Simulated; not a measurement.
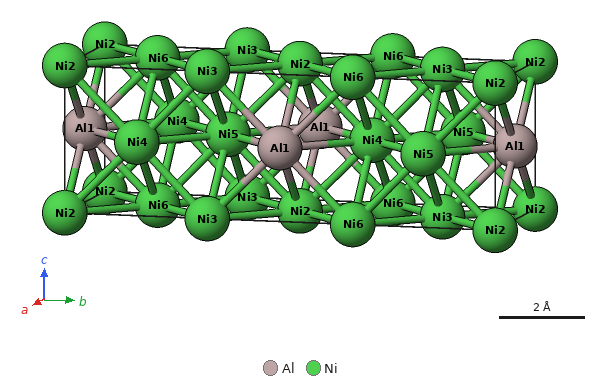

Fig. 1: The structure (ball-and-stick view of the cell 2 times as large as that of the calculation, set on its symmetry axes, seen slightly off an axis; atoms are numbered from 1 in the order of the input). An atom can appear more than once, as a periodic image.

# AlNi$_{5}$: phonon calculation

- system: AlNi$_{5}$ (Cmmm, 6 atoms in the cell)
- method: DFT PBE, scalar-relativistic, plane waves, PAW

The structure was made by a generator, so it may or may not be a known phase. The run did not end well. Figures and captions count atoms from 1; the log counts them from 0 in places.

**Input file**
```yaml
crystal:
  lattice:
    - [1.7839235297, -5.309521694, 0.0]
    - [1.7839235297, 5.309521694, 0.0]
    - [0.0, 0.0, 3.5400847967]
  atoms:
    - { symbol: Al, position: [0.5, 0.5, 0.5] }
    - { symbol: Ni, position: [0.0, 0.0, 0.0], spin: 0.27 }
    - { symbol: Ni, position: [0.6689531024, 0.3310468976, 0.0], spin: 0.32 }
    - { symbol: Ni, position: [0.8325533253, 0.1674466747, 0.5], spin: 0.33 }
    - { symbol: Ni, position: [0.1674466747, 0.8325533253, 0.5], spin: 0.33 }
    - { symbol: Ni, position: [0.3310468976, 0.6689531024, 0.0], spin: 0.32 }
basis:
  ecutwfc: 420
kpoints:
  mp_grid: { grid: [12, 12, 10] }
hamiltonian:
  xc: pbe
scf:
  occupations: { method: gaussian, width: 0.2 }
output:
  eigenvalues: true
  populations: true
magnetization:
  spin_polarized: true
phonons:
  method: dfpt
  eigenvectors: true
  qmesh: [2, 2, 2]
  temperatures: { t_max: 1000, t_step: 100 }
  qpath:
    path:
      - [[0.0, 0.0, 0.0], [-0.5, 0.5, 0.0], [-0.2782216, 0.7217784, 0.0]]
      - [[0.2782216, 0.2782216, 0.0], [0.0, 0.0, 0.0], [0.0, 0.0, 0.5], [0.2782216, 0.2782216, 0.5]]
      - [[-0.2782216, 0.7217784, 0.5], [-0.5, 0.5, 0.5], [-0.5, 0.5, 0.0]]
      - [[0.0, 0.0, 0.0], [0.0, 0.5, 0.0], [0.0, 0.5, 0.5], [0.0, 0.0, 0.5], [-0.5, 0.5, 0.5]]
    npoints: 8
```

Run on 4 threads of Intel Xeon @ 2.70GHz, 189 GiB of memory available, shared host.

Run as:
```bash
dft run input.yaml --threads 4 --pin off --max-ram 8192MiB --backend cpu --events-out ev --progress --plain --runs-dir out
```

**Log**
```
Warning: phonons: the dynamical matrix that this run interpolates holds no multipole term above the dipole-dipole one, and a site of this crystal is no centre of inversion, so its interpolated transverse optical and acoustic branches and sound speeds can stay off near Gamma, and the density of states and the thermodynamics with them. What a run solves at a wave vector of phonons.qpoints, Gamma apart, where the deck admits one, is free of this, and under fd what a larger phonons.supercell samples
Engine: dft, x86_64-unknown-linux-gnu
Pseudopotentials: kind: paw
Pseudopotential: Al, paw, valence charge 3, recommended cutoff 420 eV (normal), Al.paw
Pseudopotential: Ni, paw, valence charge 18, recommended cutoff 420 eV (normal), Ni.paw
Functional definition: PBE
  parameter kappa = 0.804
  parameter beta = 0.06672455060314922
  exchange = pbe_x(kappa = kappa, mu = beta*pi^2/3)
  correlation = pbe_c(beta = beta)
Crystal: 6 atoms, lattice volume = 67.062 Å³
Basis set: ecut = 420 eV, 1319 PW (Γ), exchange–correlation on 80×80×48 points (8 copies of the dense FFT grid, shifted against one another)
Bands: 57, of which v1, the nominal top of the filled ones, is band 47 counted from 1 (46 counted from 0)
Symmetry: 8 space group operations
Space group: Cmmm (ITA 65), of the structure as read, at distance tolerance 4.1e-5 Å
Magnetic group: BNS 65.481 (UNI 579), of the structure as read, at distance tolerance 4.1e-5 Å
k-points: 258 of 1440
Non-local potential: Al, projectors of the file, l = 0: 2, l = 1: 2, l = 2: 1
Non-local potential: Ni, projectors of the file, l = 0: 3, l = 1: 2, l = 2: 3, l = 3: 1
PAW form: soft (Blöchl's): semilocal exchange-correlation on the pseudo side does not see the compensation charge
PAW one-centre angular grid: Al, 110 points (default); XC on 64 Gauss nodes
PAW one-centre angular grid: Ni, 590 points (default); XC on 64 Gauss nodes
Initial density: superposition of atomic densities (chi_scale 0.1, normalization cell)
Starting moments: Σ|m| = 1.57 μB on 5 of 6 sites
Initial wavefunctions: pseudopotential atomic-orbital guess
Functional: x = pbe(κ = 0.804, μ = 0.2195149727645171), c = pbe(β = 0.06672455060314922)
SCF 1 converged in 17 iterations: F = -29737.844669 eV  dr2 = 2.32e-8
  greatest PAW one-centre occupation: 1.001 electrons in one spin orbital (limit 2), on the Ni atom at site 1 (counted from 0), in its partial waves of l = 1
a single point of the input's cell can leave the moments in the input for a lower state (scf.lower_state_search): this run first made a single point of its cell. This run's own SCFs start from the density of the state that the single point found, with the moments in the input. The single point stayed on the moments in the input.
Initial density: read from a saved state, or passed on in memory by an earlier SCF of this step, an earlier step, the calling program or the single point that the run made first
Stability of the state it starts from, as read at its close in the collinear treatment: not read negative (Ritz values of 1 − χ₀K, real part plus size of imaginary part, from 0.39 to 0.51, by its mixing steps under the symmetry group of the SCF that read it); its run was given moments
Starting moments: Σ|m| = 1.57 μB on 5 of 6 sites; this step starts from the density that it was given
iter 1 solved again at ethr=2.76e-8 eV; its pass at ethr=3.10e-3 eV (dr2=2.56e-5 eV) is discarded
SCF iter   1: F=—  HF=-29737.844669 eV  |F-HF|=—  |Δ(HF+E_count)|=         —  Δρ=7.23e-7 (↑7.23e-7 ↓3.89e-7)  dr2=5.67e-10  dr2_m=3.56e-11  M=1.300 μB ∫|m|=1.579 μB  β_m=0.65  ethr=2.76e-8  ⟨swp⟩=3.2  Hψ=178878  notcnv=0
eigensolver tolerance schedule: the retry pair's looser diagonalisation over-reported the residual by 45203.13 of it (diagonalisation noise at 0.67 of the residual, at the tolerance the schedule requests for it); recorded, not acted on — ethr = c·dr2/N_el stays at c = 1.0e-1
preconditioner: auto → none  [metal: Δε(μ)=0.002 eV  Ē_g=7.543 eV  σ=0.200 eV  W_gap=0.01  n_scr=8 (ndim 8)  ℏωp=33.0 eV  f_vac=0.001  D(μ)=7.06/eV (n_scr^D=104)]
SCF iter   2: F=—  HF=-29737.844669 eV  |F-HF|=—  |Δ(HF+E_count)|=   1.18e-7  Δρ=1.74e-6 (↑1.12e-6 ↓1.74e-6)  dr2=3.57e-9  dr2_m=7.18e-11  M=1.300 μB ∫|m|=1.579 μB  β_m=0.30  ethr=1.00e-12  ⟨swp⟩=3.2  Hψ=75456  notcnv=0
SCF iter   3: F=—  HF=-29737.844669 eV  |F-HF|=—  |Δ(HF+E_count)|=  8.66e-10  Δρ=6.70e-7 (↑2.82e-7 ↓6.70e-7)  dr2=2.58e-10  dr2_m=4.30e-11  M=1.300 μB ∫|m|=1.579 μB  β_m=0.65  ethr=1.00e-12  ⟨swp⟩=2.0  Hψ=45837  notcnv=0
SCF iter   4: F=—  HF=-29737.844669 eV  |F-HF|=—  |Δ(HF+E_count)|=  9.82e-10  Δρ=6.40e-7 (↑6.40e-7 ↓4.24e-7)  dr2=3.87e-10  dr2_m=7.11e-11  M=1.300 μB ∫|m|=1.579 μB  β_m=0.55  ethr=1.00e-12  ⟨swp⟩=2.0  Hψ=47044  notcnv=0
SCF iter   5: F=—  HF=-29737.844669 eV  |F-HF|=—  |Δ(HF+E_count)|=  6.55e-11  Δρ=3.94e-7 (↑3.84e-7 ↓3.94e-7)  dr2=8.55e-11  dr2_m=6.76e-11  M=1.300 μB ∫|m|=1.579 μB  β_m=0.76  ethr=1.00e-12  ⟨swp⟩=2.0  Hψ=38504  notcnv=0
SCF iter   6: F=—  HF=-29737.844669 eV  |F-HF|=—  |Δ(HF+E_count)|=  1.96e-10  Δρ=3.67e-7 (↑2.23e-7 ↓3.67e-7)  dr2=1.00e-10  dr2_m=1.85e-11  M=1.300 μB ∫|m|=1.579 μB  β_m=0.80  ethr=1.00e-12  ⟨swp⟩=2.1  Hψ=36808  notcnv=0
SCF iter   7: F=—  HF=-29737.844669 eV  |F-HF|=—  |Δ(HF+E_count)|=  5.82e-11  Δρ=3.64e-7 (↑3.58e-7 ↓3.64e-7)  dr2=2.66e-10  dr2_m=3.18e-12  M=1.300 μB ∫|m|=1.579 μB  β_m=0.58  ethr=1.00e-12  ⟨swp⟩=2.0  Hψ=40631  notcnv=0
SCF iter   8: F=—  HF=-29737.844669 eV  |F-HF|=—  |Δ(HF+E_count)|=  5.82e-11  Δρ=1.04e-7 (↑6.79e-8 ↓1.04e-7)  dr2=3.01e-11  dr2_m=4.23e-13  M=1.300 μB ∫|m|=1.579 μB  β_m=0.44  ethr=1.00e-12  ⟨swp⟩=2.2  Hψ=38083  notcnv=0
SCF iter   9: F=—  HF=-29737.844669 eV  |F-HF|=—  |Δ(HF+E_count)|=  3.64e-12  Δρ=3.84e-8 (↑3.08e-8 ↓3.84e-8)  dr2=1.60e-12  dr2_m=1.06e-13  M=1.300 μB ∫|m|=1.579 μB  β_m=0.70  ethr=1.00e-12  ⟨swp⟩=1.0  Hψ=29412  notcnv=0
SCF iter  10: F=—  HF=-29737.844669 eV  |F-HF|=—  |Δ(HF+E_count)|=  3.64e-12  Δρ=3.16e-8 (↑1.47e-8 ↓3.16e-8)  dr2=8.97e-13  dr2_m=6.44e-14  M=1.300 μB ∫|m|=1.579 μB  β_m=0.82  ethr=1.00e-12  ⟨swp⟩=1.0  Hψ=29412  notcnv=0
SCF iter  11: F=-29737.844669 eV  HF=-29737.844669 eV  |F-HF|=7.28e-12  |Δ(HF+E_count)|=    0.00e0  Δρ=5.30e-8 (↑3.16e-8 ↓5.30e-8)  dr2=3.44e-12  dr2_m=8.22e-14  M=1.300 μB ∫|m|=1.579 μB  ethr=1.00e-12  ⟨swp⟩=3.0  Hψ=108468  notcnv=0
SCF 2 converged in 11 iterations: F = -29737.844669 eV  dr2 = 3.44e-12
phonons: the bands overlap, so this run is a metal and interpolates without the dipole-dipole term. If the crystal is really an insulator or semiconductor, its LO-TO splitting is missing
NSCF: frozen V_eff on 258 k-points
WARN: eigensolver did not converge (σ=↑ k=46): 1 band(s) unlocked after 20 sweeps at ethr=2.08e-12 eV (storage-precision floor; scheduled 1.00e-12 eV) (lowest unlocked band 56, counted from 0; max residual 3.18e-5 eV among the unlocked bands, 3.18e-5 eV over every band; other slots of this pass that fall short are told together in one closing line; warning suppressed until the next SCF loop or pass starts)
WARN: eigensolver did not converge in 3 slots of this pass, the one above among them; of largest residual over every band (σ=↓ k=46): 1 band(s) unlocked (lowest unlocked band 56, counted from 0; max residual 4.71e-5 eV among the unlocked bands, 4.71e-5 eV over every band); of lowest unlocked band (σ=↑ k=46): band 56
NSCF: frozen V_eff on 258 k-points
DFPT response loops at q = (0, 0, 0) (fractional): preconditioner auto → Kerker (q_TF=auto, 2.881 Å⁻¹) (partly filled bands, converged f_vac=0.001); β = 1.00, the filter's whole step (`scf.mixing.beta` (0.30) is not read by the response loops under this deck's `scf.mixing.preconditioner`; to damp them name `kerker` or `kerker_dos`, under which they read `scf.mixing.beta`, and type it under 1.00, their step now; both keys bind the ground state too); Broyden in place of MSR1
NSCF: frozen V_eff on 516 k-points
DFPT response loops at q = (0, 0, -0.5) (fractional): mixed as the last ones told, above
NSCF: frozen V_eff on 888 k-points
DFPT response loops at q = (0, -0.5, 0) (fractional): mixed as the last ones told, above
phonons.qmesh, q = [0.0000, -0.5000, 0.0000]: its response loops start from zero, take more passes and end by a threshold: the memory limit or budget leaves too little room for the subspace of the ground state's own states beside the solves, or none could be made (phonons.method)
```

**What the run reported**

| quantity | value |
| --- | --- |
| outcome | stopped at the time limit |
| space group (tolerance 0.01 Å) | Cmmm (65) |
| wall time | 79 min (CPU time 4.9 h) |
| peak memory | 6.8 GiB |

**Diagnosis**

The run was cut off by its time limit, so the output is incomplete. Results for this metal are sensitive to the k-point mesh. Notes on the run: the eigensolver left some states unconverged.
